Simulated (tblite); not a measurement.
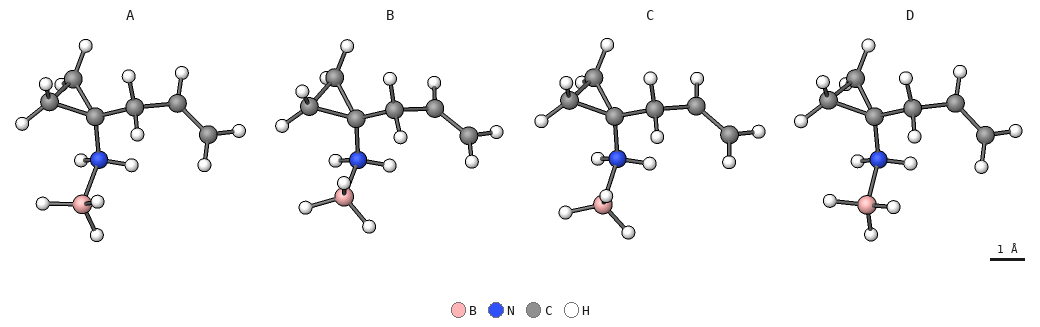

4 geometries from one relaxation of C6H14BN, in shuffled order. The picture is a ball-and-stick view, seen face on.

Theory: GFN2-xTB geometry optimisation, gas phase (tblite 0.8.0). 

Question: Order the frames from highest to lowest energy.

Answer: B, C, A, D. They are steps 0, 37, 60, 119, at +0.748 eV, +0.050 eV, +0.020 eV relative to the last. The largest move after the best rigid fit is that of an H atom, 1.16 Å. By element the largest moves are H 1.16 Å, B 0.26 Å, C 0.24 Å, N 0.14 Å. Near-neighbour distances that change, for instance: B–N 1.532 → 1.657 Å, C–H 1.119 → 1.079 Å, B–H 1.220 → 1.190 Å, C–C 1.493 → 1.518 Å. Among the angles between lasting bonds that change: B–N–C 105.4° → 118.1°, H–B–H 103.5° → 112.9°, H–C–H 119.5° → 113.3°. Groups turn about B–N by about 50°. Over 119 geometry steps the energy falls by 0.748 eV. Cost: 1.5 s on 1 thread of Arm Neoverse N1, on a shared host.
